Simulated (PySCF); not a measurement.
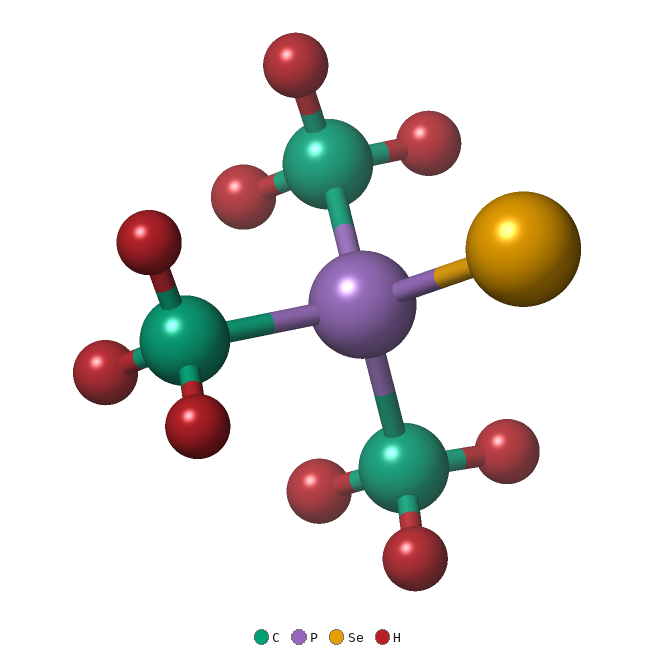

The computed structure is the end point of a GFN2-xTB optimisation. No frequency run is at hand to confirm it as a minimum. Level of theory: CAM-B3LYP/def2-SVPD, gas phase (PySCF 2.14.0). Excitations: vertical, linear response.

Computed properties:

The species is C3H9PSe (`CP(C)(C)=[Se]`).
- dipole moment: 5.38 D
- HOMO energy (Kohn–Sham orbital): −7.12 eV
- LUMO energy (Kohn–Sham orbital): 0.84 eV
- HOMO–LUMO gap: 7.96 eV
- mean static polarisability: 93.8 bohr³
- lowest vertical singlet excitation: 5.16 eV
- its oscillator strength: 0.013
- brightest of the 8 lowest singlets: 5.56 eV
- its oscillator strength: 0.07

The geometry is semi-empirical. Around P, Se such bond lengths and angles can be off by a tenth of an ångström or more and by several degrees, and values that hang on the shape move with them.

Run time: the TDDFT CAM-B3LYP/def2-SVPD run behind this (14 atoms in its input) took 49 s of wall time on one thread (processor not recorded).
